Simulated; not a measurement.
# HfN/SiC/HfN: the effect of an inserted layer, part 5 of 7

What does a monolayer at the interface do to tunnelling in HfN/SiC/HfN? Both electrodes are HfN rock salt(111); the barrier is SiC zinc blende(111) (whole bilayers). In the first transport cell, after relaxation, the nearest pair of electrode and barrier is N–C at 3.29 Å, at a slant, too long for a bond, at the lower face and N–Si at 1.76 Å, along the normal, at the upper one. A gap without bonds adds to the barrier. Added layers are forced onto the same net, whatever their own spacing. All share a net of side 3.15 Å, which strains the lower electrode by -1.7 % and the barrier by +1.7 %, against typed lattice constants near PBE's. The first steps treat the bulk electrodes alone.

PBE DFT, plane waves, PAW files (the session's first sound run).

So far, transmission at the Fermi level (a spin, zone mean): step 4 (T(E) of the junction, inserted clean, atomic planes in the barrier 6) 0.0991; step 5 (conductance, inserted clean, atomic planes in the barrier 6) 0.0810.

**7. Transmission over a wide range of energy, inserted 2 monolayer of Cu at the left face, gap between the electrodes 12.28 Å**

This step: PBE DFT, plane waves, PAW files; ballistic transmission by layer matching between semi-infinite leads.

System of this step: HfN/2 monolayer of Cu/SiC/HfN. The cell holds 38 atoms: 16 N, 14 Hf, 2 Cu, 3 C and 3 Si. Cell: a = 3.150 Å, b = 3.150 Å, c = 63.385 Å, α = 90.0°, β = 90.0°, γ = 120.0°. Regions: left electrode, 15 atoms (8 N and 7 Hf); barrier, 8 atoms (2 Cu, 3 C and 3 Si); right electrode, 15 atoms (8 N and 7 Hf). Vacuum lies along c.

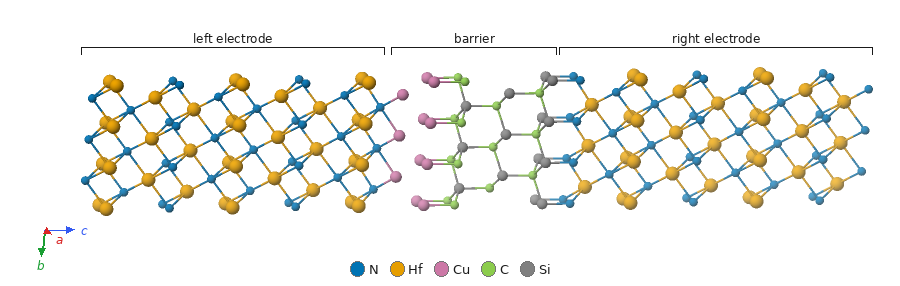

The cell of this step (nitrogen blue, hafnium orange, copper pink, carbon green, silicon grey). 1×3×1 cells are drawn. Some periodic images of atoms are drawn too.

A wide window again for the changed junction, to set beside the clean one.

The input, input.yaml:

```yaml
crystal:
  lattice:
    - [3.15, 0.0, 0.0]
    - [-1.575, 2.7279800219, 0.0]
    - [0.0, 0.0, 63.3846381957]
  atoms:
    - { symbol: "N", position: [0.66666667, 0.33333333, 0.1104368535] }
    - { symbol: Hf, position: [0.0, 0.0, 0.1315392012] }
    - { symbol: "N", position: [0.33333333, 0.66666667, 0.1526415489] }
    - { symbol: Hf, position: [0.66666667, 0.33333333, 0.1737438967] }
    - { symbol: "N", position: [0.0, 0.0, 0.1948462444] }
    - { symbol: Hf, position: [0.33333333, 0.66666667, 0.2159485921] }
    - { symbol: "N", position: [0.66666667, 0.33333333, 0.2370509399] }
    - { symbol: Hf, position: [0.0, 0.0, 0.2581532876] }
    - { symbol: "N", position: [0.33333333, 0.66666667, 0.2792556353] }
    - { symbol: Hf, position: [0.66666667, 0.33333333, 0.3003579831] }
    - { symbol: "N", position: [0.0, 0.0, 0.3214603308] }
    - { symbol: Hf, position: [0.33333333, 0.66666667, 0.3425626785] }
    - { symbol: "N", position: [0.66666667, 0.33333333, 0.3636650263] }
    - { symbol: Hf, position: [0.0, 0.0, 0.384767374] }
    - { symbol: "N", position: [0.33333333, 0.66666667, 0.4030540584] }
    - { symbol: Cu, position: [0.66666667, 0.33333333, 0.4221496802] }
    - { symbol: Cu, position: [0.0, 0.0, 0.4500029816] }
    - { symbol: C, position: [0.0, 0.0, 0.4810143782] }
    - { symbol: Si, position: [0.33333333, 0.66666667, 0.489036235] }
    - { symbol: C, position: [0.33333333, 0.66666667, 0.5197330545] }
    - { symbol: Si, position: [0.66666667, 0.33333333, 0.5291383404] }
    - { symbol: C, position: [0.66666667, 0.33333333, 0.5594671807] }
    - { symbol: Si, position: [0.0, 0.0, 0.568845986] }
    - { symbol: "N", position: [0.0, 0.0, 0.5968349357] }
    - { symbol: Hf, position: [0.33333333, 0.66666667, 0.615232626] }
    - { symbol: "N", position: [0.66666667, 0.33333333, 0.6363349737] }
    - { symbol: Hf, position: [0.0, 0.0, 0.6574373215] }
    - { symbol: "N", position: [0.33333333, 0.66666667, 0.6785396692] }
    - { symbol: Hf, position: [0.66666667, 0.33333333, 0.6996420169] }
    - { symbol: "N", position: [0.0, 0.0, 0.7207443647] }
    - { symbol: Hf, position: [0.33333333, 0.66666667, 0.7418467124] }
    - { symbol: "N", position: [0.66666667, 0.33333333, 0.7629490601] }
    - { symbol: Hf, position: [0.0, 0.0, 0.7840514079] }
    - { symbol: "N", position: [0.33333333, 0.66666667, 0.8051537556] }
    - { symbol: Hf, position: [0.66666667, 0.33333333, 0.8262561033] }
    - { symbol: "N", position: [0.0, 0.0, 0.8473584511] }
    - { symbol: Hf, position: [0.33333333, 0.66666667, 0.8684607988] }
    - { symbol: "N", position: [0.66666667, 0.33333333, 0.8895631465] }
kpoints:
  mp_grid: { grid: [12, 12, 1] }
scf:
  occupations: { method: fermi_dirac, width: 0.1 }
  max_iter: 150
hamiltonian:
  xc: pbe
output:
  transmission:
    kmesh: [12, 12]
    e_range: [-3, 3]
    de: 0.1
    leads: [[6, 8], [30, 32]]
  dos: { projected: true, e_range: [-6, 5], de: 0.05 }
  write_potential: true
  write_density: true
  volumetric_format: npy
  elf: true
```

The run is started by

```sh
> dft run input.yaml --threads 4 --pin off --max-ram 10240MiB --backend cpu --events-out ev --progress --plain --runs-dir out
```

Numbers of over 12 decimals in the logs are rounded to 6 here.

The program printed:

```text
[...]
Crystal: 38 atoms, lattice volume = 544.673 Å³
Basis set: ecut = 420 eV, 10531 PW (Γ)
Bands: 304, of which v1, the nominal top of the filled ones, is band 253 counted from 1 (252 counted from 0)
Symmetry: 6 space group operations
[...]
k-points: 19 of 144 (time reversal used)
[...]
SCF iter   1: F=—  HF=-242196.426305 eV  |F-HF|=—  |Δ(HF+E_count)|=         —  Δρ=1.68e-2  dr2=9.29e1  ethr=1.77e-3  ⟨swp⟩=7.0  Hψ=22399  notcnv=0  defer=375
[...]
SCF iter  13: F=-242195.920086 eV  HF=-242195.920086 eV  |F-HF|=1.23e-8  |Δ(HF+E_count)|=   9.98e-9  Δρ=1.56e-6  dr2=1.44e-8  ethr=1.98e-11  ⟨swp⟩=18.7  Hψ=26626  notcnv=0
SCF 1 converged in 13 iterations: F = -242195.920086 eV  dr2 = 1.44e-8
[...]
transmission: 117 of 1159 steps passed
transmission: 235 of 1159 steps passed
[...]
transmission: 1159 of 1159 steps passed
[...]
SCF converged after 13 iterations
Free energy (F): -242195.920086 eV
[...]
Internal energy: -242195.539788 eV  (E = F + TS)
E sigma→0 (E₀):  -242195.729937 eV
Entropy (-TS):   -0.380298 eV (-10.008 meV/atom)
Fermi energy:    14.267010 eV
[...]
--- Band table (eV; the first three rows and the last of 19) ---
  k-point 0: bands = [... 249 lower, 14.0400, 14.0400, 14.3348, 14.3567, 14.3567, 14.3639, 14.3639, 14.3811, ... 47 higher]
  k-point 1: bands = [... 249 lower, 14.0400, 14.0426, 14.2458, 14.2874, 14.3828, 14.4104, 14.5128, 14.5185, ... 47 higher]
  k-point 2: bands = [... 249 lower, 13.9016, 14.0373, 14.0398, 14.1045, 14.4896, 14.5760, 14.5832, 14.6065, ... 47 higher]
  k-point 18: bands = [... 249 lower, 15.1398, 15.1552, 15.1573, 15.1589, 15.1679, 15.4602, 15.4699, 15.5884, ... 47 higher]
--- Transmission ---
  basis      : 73 plane waves across, 61 finite elements along
  points     : 19, standing for a mesh of 12 x 12
[...]
channels       : 1.375000e0 a spin
[...]
slowest decay  : 0.3524 /Å at (0.3333, 0.3333)
[...]
channels       : 1.375000e0 a spin
[...]
slowest decay  : 0.3527 /Å at (0.3333, 0.3333)
  junction   : crystal 0 to crystal 1, 16.21 to 46.86 Å
    transmission   : 2.345287e-2 a spin
[...]
```

Run time: 6.5 min. Hardware: 4 threads of Arm Neoverse V1, shared host; peak memory 5.4 GiB.

This step gave:

```
free energy                                         : -242195.9201 eV
Fermi energy                                        : 14.27 eV
transmission at the Fermi level (a spin, zone mean) : 0.02345
channels of the lower lead                          : 1.375
channels of the upper lead                          : 1.375
potential step in the lower lead                    : 80.8 meV
potential step in the upper lead                    : 14.7 meV
```

One spin. The transmission, zone mean by energy, zero at the Fermi level:

```tsv
energy (eV)	transmission, zone mean
-3.000	0.0430
-2.700	0.124
-2.500	0.0220
-2.000	0.142
-1.800	0.163
-1.500	0.0170
-1.000	0.182
-0.800	0.121
-0.500	0.0250
0.000	0.0235
0.500	0.00891
1.000	0.00409
1.500	0.00549
2.000	0.0265
2.500	0.0643
3.000	0.0901
```

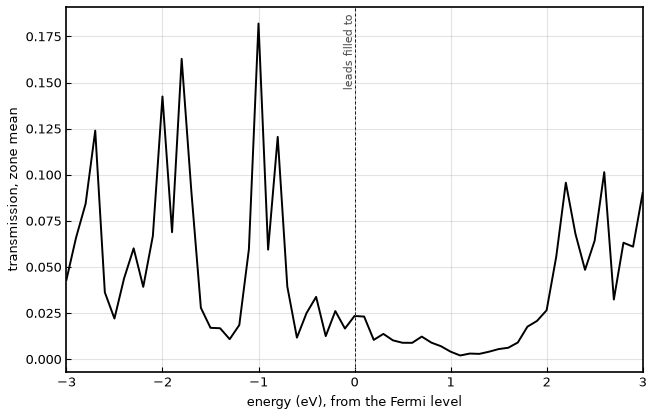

Transmission, zone mean against energy.

One spin. Table of open channels, zone mean by energy, zero at the Fermi level:

```tsv
energy (eV)	lower lead	upper lead
-3.0000	0.118	0.118
-2.8000	0.188	0.188
-2.5000	0.271	0.271
-2.3000	0.396	0.396
-2.0000	0.396	0.396
-1.8000	0.521	0.521
-1.5000	0.729	0.729
-1.3000	0.729	0.729
-1.0000	0.812	0.812
-0.8000	0.944	0.944
-0.5000	1.11	1.11
-0.3000	1.15	1.15
0.0000	1.38	1.38
0.2000	1.33	1.42
0.5000	1.5	1.5
0.7000	1.5	1.5
1.0000	1.75	1.75
1.2000	1.75	1.75
1.5000	1.75	1.75
1.7000	1.62	1.62
2.0000	1.77	1.77
2.2000	1.98	1.98
2.5000	2.23	2.23
2.7000	2.48	2.48
3.0000	2.71	2.71
```

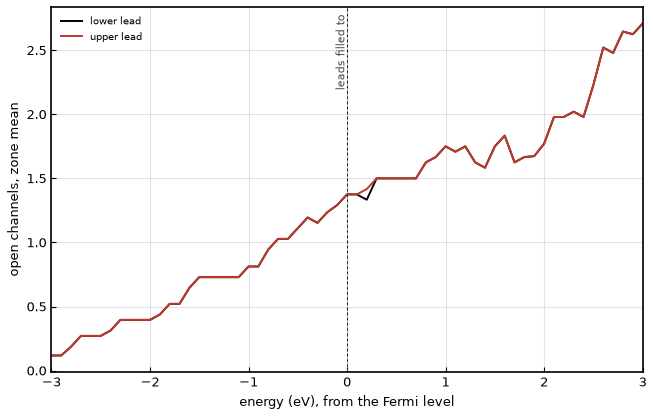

Open channels, zone mean against energy.

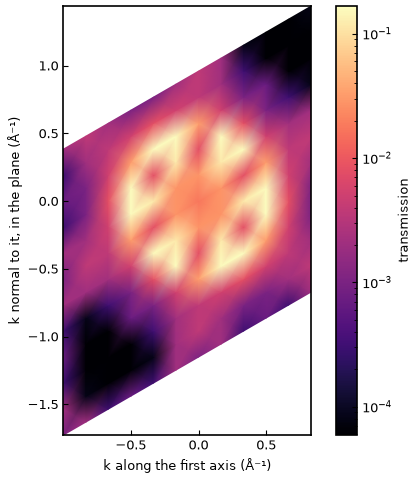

Transmission over k1 and k2. At 0.0000 eV from the Fermi level; zeros and values more than six decades under the largest are shown at that floor.

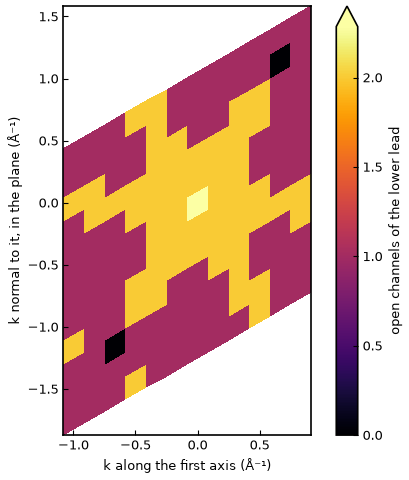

Open channels of the lower lead over k1 and k2. At 0.0000 eV from the Fermi level.

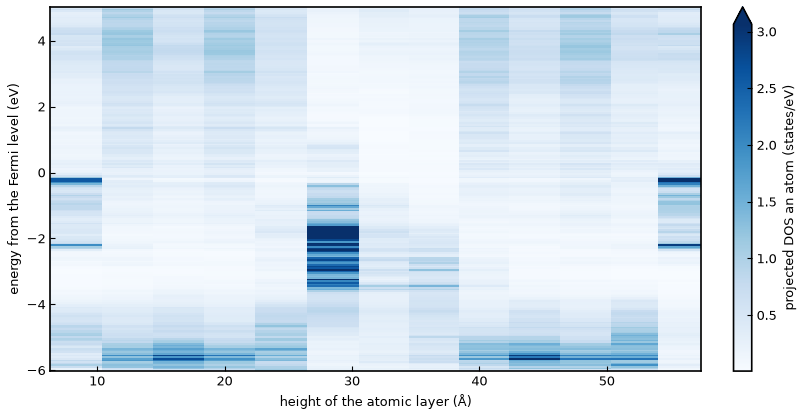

Projected DOS an atom over height of the atomic layer and energy from the Fermi level. Layers: N Hf N Hf N Hf N Hf N Hf N Hf N Hf N Cu Cu C Si C Si C Si N Hf N Hf N Hf N Hf N Hf N Hf N Hf N; projections on atoms miss part of the total, and the computed bands can run out at the top of the range; a column is the mean of 3 neighbouring layers, the last of those left over.

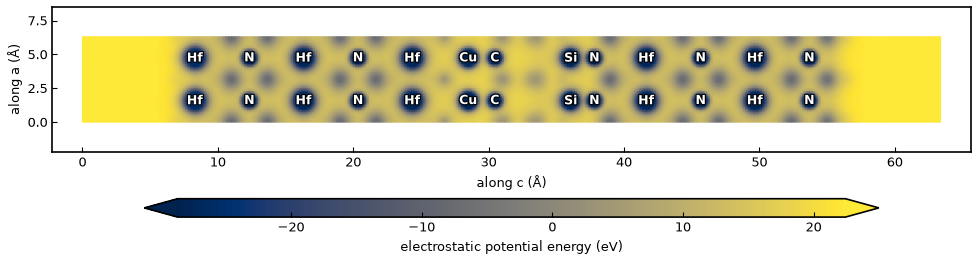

Electrostatic potential energy in the ca plane at fractional y = 0.000, with atoms of Hf and N and Cu and C and Si within 0.2 Å of it. With pseudopotentials it is smooth inside the atoms' cores, unlike the true potential. The map starts off the cell's origin, so that atoms lie inside it.

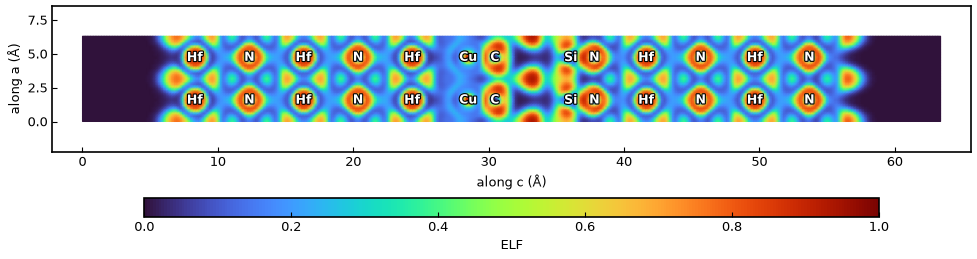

ELF in the ca plane at fractional y = 0.000, with atoms of Hf and N and Cu and C and Si within 0.2 Å of it. It is the smooth field of the valence electrons, not physical close to the nuclei. The map starts off the cell's origin, so that atoms lie inside it.

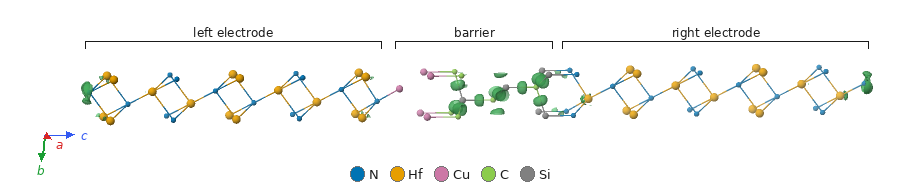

Surface of ELF = 0.85.

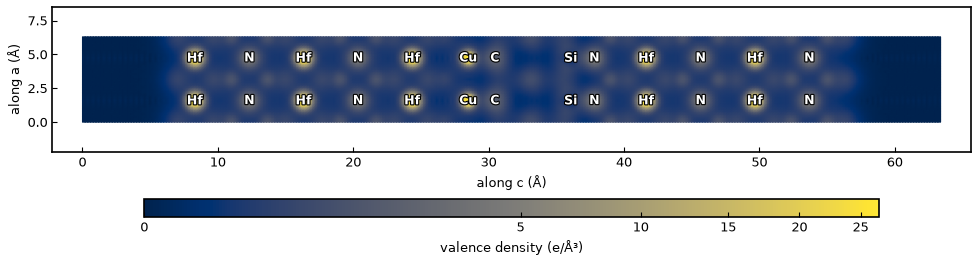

Valence density in the ca plane at fractional y = 0.000, with atoms of Hf and N and Cu and C and Si within 0.2 Å of it. It is the smooth field of the valence electrons, not physical close to the nuclei. The map starts off the cell's origin, so that atoms lie inside it. The colour scale is stretched toward low values.

At the Fermi level the transmission is 0.023, as a zone mean for one spin on this coarse mesh. In the worse lead the potential repeats within 81 meV, which the program flags as too much for a lead, so G carries that doubt.

**8. Conductance, inserted 2 monolayer of Cu at the left face, gap between the electrodes 12.28 Å**

The conductance of the changed junction, on the mesh and energies of the first conductance run.

input.yaml: that of step 7 with these lines changed.

```diff
@@ -53,10 +53,5 @@
   transmission:
-    kmesh: [12, 12]
-    e_range: [-3, 3]
-    de: 0.1
+    kmesh: [30, 30]
+    e_range: [-0.26, 0.27]
+    de: 0.0375
     leads: [[6, 8], [30, 32]]
-  dos: { projected: true, e_range: [-6, 5], de: 0.05 }
-  write_potential: true
-  write_density: true
-  volumetric_format: npy
-  elf: true
```

The program printed:

```text
[...]
Crystal: 38 atoms, lattice volume = 544.673 Å³
Basis set: ecut = 420 eV, 10531 PW (Γ)
Bands: 304, of which v1, the nominal top of the filled ones, is band 253 counted from 1 (252 counted from 0)
Symmetry: 6 space group operations
[...]
k-points: 19 of 144 (time reversal used)
[...]
SCF iter   1: F=—  HF=-242196.426305 eV  |F-HF|=—  |Δ(HF+E_count)|=         —  Δρ=1.68e-2  dr2=9.29e1  ethr=1.77e-3  ⟨swp⟩=7.0  Hψ=22399  notcnv=0  defer=375
[...]
SCF iter  13: F=-242195.920086 eV  HF=-242195.920086 eV  |F-HF|=1.23e-8  |Δ(HF+E_count)|=   9.98e-9  Δρ=1.56e-6  dr2=1.44e-8  ethr=1.98e-11  ⟨swp⟩=18.7  Hψ=26626  notcnv=0
SCF 1 converged in 13 iterations: F = -242195.920086 eV  dr2 = 1.44e-8
[...]
transmission: 422 of 4186 steps passed
transmission: 840 of 4186 steps passed
[...]
transmission: 4186 of 4186 steps passed
SCF converged after 13 iterations
Free energy (F): -242195.920086 eV
[...]
Internal energy: -242195.539788 eV  (E = F + TS)
E sigma→0 (E₀):  -242195.729937 eV
Entropy (-TS):   -0.380298 eV (-10.008 meV/atom)
Fermi energy:    14.267010 eV
[...]
--- Band table (eV; the first three rows and the last of 19) ---
  k-point 0: bands = [... 249 lower, 14.0400, 14.0400, 14.3348, 14.3567, 14.3567, 14.3639, 14.3639, 14.3811, ... 47 higher]
  k-point 1: bands = [... 249 lower, 14.0400, 14.0426, 14.2458, 14.2874, 14.3828, 14.4104, 14.5128, 14.5185, ... 47 higher]
  k-point 2: bands = [... 249 lower, 13.9016, 14.0373, 14.0398, 14.1045, 14.4896, 14.5760, 14.5832, 14.6065, ... 47 higher]
  k-point 18: bands = [... 249 lower, 15.1398, 15.1552, 15.1573, 15.1589, 15.1679, 15.4602, 15.4699, 15.5884, ... 47 higher]
--- Transmission ---
  basis      : 73 plane waves across, 46 finite elements along
  points     : 91, standing for a mesh of 30 x 30
[...]
filled         : 7.4 meV under the level at which it is neutral
    channels       : 1.293333e0 a spin
[...]
slowest decay  : 0.1325 /Å at (0.3333, 0.3000)
[...]
filled         : 7.5 meV under the level at which it is neutral
    channels       : 1.293333e0 a spin
[...]
slowest decay  : 0.1329 /Å at (0.3333, 0.3000)
  junction   : crystal 0 to crystal 1, 16.21 to 46.86 Å
    transmission   : 2.055921e-2 a spin
[...]
resistance     : 5.1693e-2 Ω µm² beyond half of each lead's own
```

Run time: 6.5 min. Hardware: 4 threads; peak memory 4.6 GiB.

Numbers from this step:

```yaml
transmission_at_the_fermi_level_a_spin_zone_mean: 0.02056
channels_of_the_lower_lead: 1.293
channels_of_the_upper_lead: 1.293
ballistic_conductance_of_the_lower_lead: 1.17e15 S/m²
junction_conductance: 1.90e13 S/m²
error_estimates_by_source_in_the_log_s_order: 0.1, 0.1, 19.2, 97, 0.6 %
resistance_area_product_beyond_the_leads: 0.05169 Ω um²
```

One spin. Table of transmission, zone mean by energy, zero at the Fermi level:

```tsv
energy (eV)	transmission, zone mean
-0.260	0.0179
-0.223	0.0215
-0.185	0.0173
-0.147	0.0206
-0.110	0.0205
-0.072	0.0192
-0.035	0.0214
0.003	0.0206
0.040	0.0201
0.077	0.0196
0.115	0.0186
0.152	0.0178
0.190	0.0164
0.228	0.0157
0.265	0.0131
```

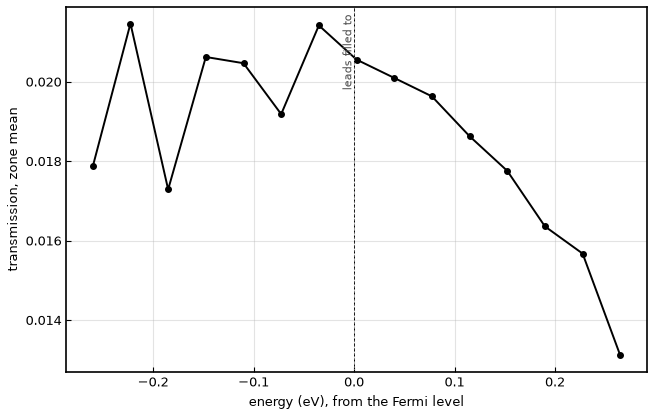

Transmission, zone mean against energy.

One spin. Open channels, zone mean against energy, zero at the Fermi level:

```tsv
energy (eV)	lower lead	upper lead
-0.260	1.18	1.18
-0.223	1.18	1.18
-0.185	1.17	1.17
-0.147	1.2	1.19
-0.110	1.21	1.21
-0.072	1.23	1.23
-0.035	1.27	1.27
0.003	1.29	1.29
0.040	1.33	1.33
0.077	1.34	1.33
0.115	1.35	1.35
0.152	1.41	1.41
0.190	1.45	1.45
0.228	1.45	1.45
0.265	1.46	1.46
```

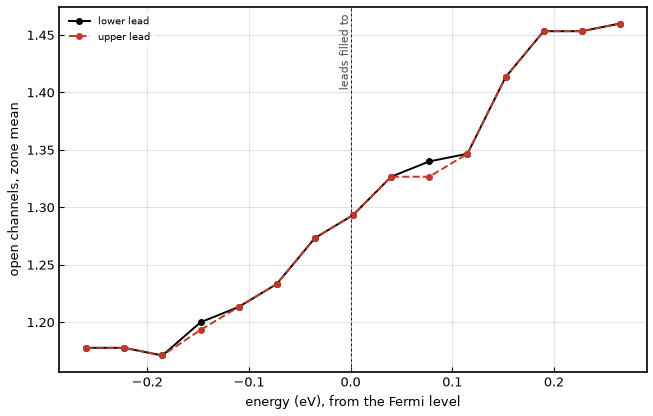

Open channels, zone mean, plotted against energy.

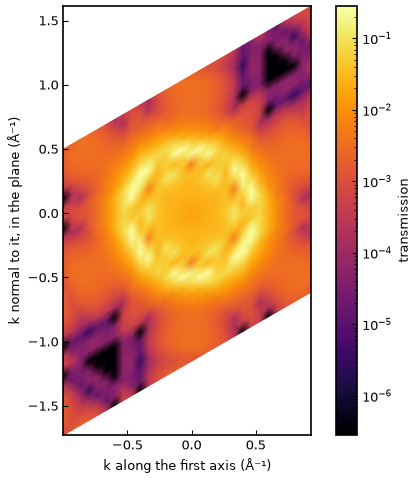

Transmission over k1 and k2. At 0.0025 eV from the Fermi level; zeros and values more than six decades under the largest are shown at that floor.

G = 1.9e13 S/m² (1/G = 0.0525 Ω µm²), 0.24 times the clean junction. The largest error estimate is 97 %, from the leads' potential steps. In the worse lead the potential repeats within 81 meV, which the program flags as too much for a lead, so G carries that doubt.

(Part 5 of 7 ends here.)

[Logs are printed without paths, hosts, clocks, repeated set-up lines and the standing remarks that a program may print on its own settings, such as how far it seeks lower states.]

[Hosts, paths, dates, database ids (printed as entryN), source tags and the programs' standing remarks are cut or masked in the printed files.]
